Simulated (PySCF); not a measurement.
# Run report: C2H6FPSi, NMR shielding calculation

The run: NMR shielding calculation of C2H6FPSi. Method and program: GIAO WP04/pcSseg-2 NMR shielding, non-relativistic, gas phase (PySCF 2.14.0).

The geometry comes from this level: PBE0-D3(BJ)/def2-SVP. Figures and captions count atoms from 1; the log counts them from 0 in places.

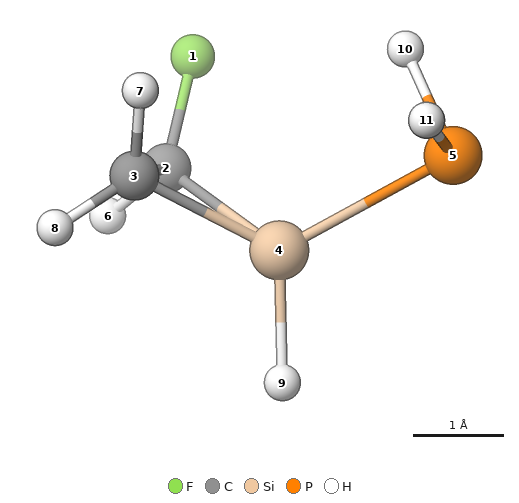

**Figure 1.** The structure (ball-and-stick view, seen at a tilt; atoms are numbered from 1 in the order of the input). Bond lengths as drawn: C–C 1.52 Å, C–F 1.37 Å, C–H 1.10 Å, C–Si 1.88 Å, H–P 1.43 Å, H–Si 1.49 Å and P–Si 2.25 Å.

The input
```
{"job": {"kind": "nmr", "xc": "WP04", "basis": "pcSseg-2", "pop": false}, "charge": 0, "multiplicity": 1}
F      0.250901     1.730089    -1.020433
C     -0.717278     0.814927    -0.714464
C     -0.879473     0.512199     0.765386
Si    -0.212422    -0.933406    -0.225871
P      1.991853    -1.362583    -0.263259
H     -1.636393     1.006996    -1.283764
H     -0.164846     1.030754     1.415549
H     -1.899487     0.506018     1.166416
H     -1.131756    -2.054044    -0.550129
H      2.272283     0.024118    -0.461454
H      2.163616    -1.300083     1.153831
```

The first line tells a small driver script what to run in PySCF; the rest is the geometry in Å.

Hardware: 1 CPU thread, shared host.

Launched with:
```bash
OMP_NUM_THREADS=1 python <driver script> task.json out
```

Output
```
coarse grid: 10232 points
cycle   1  E = -820.9695690501  dE =  3.848e-01  |g| = 8.554e-01  |ddm| = 2.363e+00
cycle   2  E = -820.7110204946  dE =  2.585e-01  |g| = 1.417e+00  |ddm| = 1.744e+00
cycle   3  E = -821.0974268492  dE = -3.864e-01  |g| = 1.455e-01  |ddm| = 1.396e+00
cycle   4  E = -821.1016441591  dE = -4.217e-03  |g| = 5.560e-02  |ddm| = 1.825e-01
cycle   5  E = -821.1023433427  dE = -6.992e-04  |g| = 1.717e-02  |ddm| = 5.546e-02
cycle   6  E = -821.1024103195  dE = -6.698e-05  |g| = 4.977e-03  |ddm| = 1.630e-02
cycle   7  E = -821.1024161960  dE = -5.876e-06  |g| = 6.988e-04  |ddm| = 4.890e-03
final grid: 90104 points
cycle   8  E = -821.1107365211  dE = -9.280e-05  |g| = 6.905e-03  |ddm| = 4.058e-02
cycle   9  E = -821.1107196652  dE =  1.686e-05  |g| = 1.127e-02  |ddm| = 1.050e-02
cycle  10  E = -821.1107459869  dE = -2.632e-05  |g| = 9.843e-04  |ddm| = 7.017e-03
cycle  11  E = -821.1107461742  dE = -1.873e-07  |g| = 3.504e-04  |ddm| = 1.377e-03
cycle  12  E = -821.1107462072  dE = -3.297e-08  |g| = 8.921e-05  |ddm| = 4.727e-04
cycle  13  E = -821.1107462090  dE = -1.812e-09  |g| = 3.828e-05  |ddm| = 1.144e-04
cycle  14  E = -821.1107462093  dE = -3.374e-10  |g| = 4.474e-06  |ddm| = 3.447e-05
```

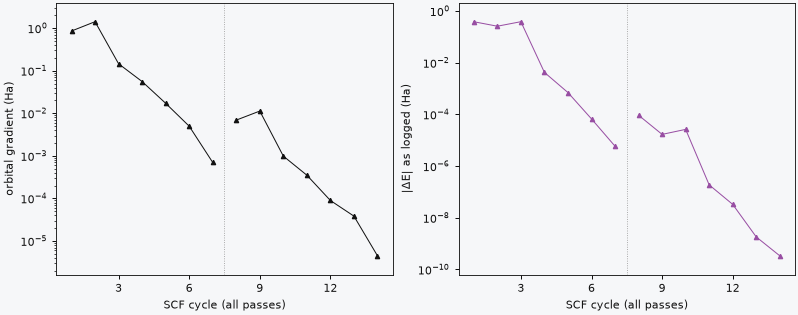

**Figure 2.** Convergence of the self-consistent field: orbital gradient and size of the energy change against the SCF cycle. The dotted line marks the change from a coarse to the final integration grid. The first 7 cycles use a coarse grid, the final grid takes over at cycle 8, and the field converges after 14 cycles in all.

```
converged SCF energy = -821.1107462093

GIAO shielding tensors (ppm)
atom      isotropic    diamagn.    paramagn.     s11        s22        s33       span
  0 F      417.083     473.303     -56.221    374.898    416.375    459.976     85.078
  1 C       91.528     243.892    -152.364     26.250     67.138    181.194    154.944
  2 C      161.132     252.837     -91.705    136.999    160.096    186.303     49.303
  3 Si     433.436     884.096    -450.660    308.150    350.541    641.617    333.467
  4 P      539.865     969.165    -429.300    507.676    533.134    578.786     71.110
  5 H       26.662      29.668      -3.007     22.830     26.530     30.626      7.797
  6 H       30.654      32.452      -1.798     26.739     28.887     36.337      9.599
  7 H       30.386      30.637      -0.251     25.879     26.553     38.726     12.846
  8 H       28.932      30.298      -1.366     23.541     26.498     36.755     13.214
  9 H       29.831      31.286      -1.455     24.380     29.397     35.716     11.336
 10 H       29.972      30.608      -0.635     25.214     27.693     37.010     11.796
```

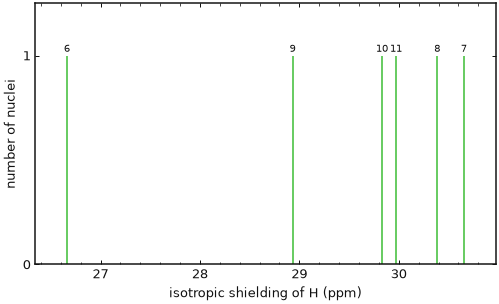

**Figure 3.** Isotropic shieldings of the hydrogen nuclei in this fixed geometry, labelled by atom number; shielding grows to the right, so chemical shift grows to the left. The least shielded is H6 (26.7 ppm), the most shielded H7 (30.7 ppm).

Summary

| quantity | value |
| --- | --- |
| outcome | converged |
| total energy | −821.110746 hartree |
| HOMO | −8.05 eV |
| LUMO | −2.32 eV |
| dipole moment | 1.79 D |
| isotropic shielding, F | 417.1 ppm |
| isotropic shielding, C | 91.5 to 161.1 ppm |
| isotropic shielding, Si | 433.4 ppm |
| isotropic shielding, P | 539.9 ppm |
| isotropic shielding, H | 26.7 to 30.7 ppm |
| wall time | 29 s |
| peak memory | 1.1 GiB |

Hardware used: one thread of Arm Neoverse V1. The machine was shared with other jobs.
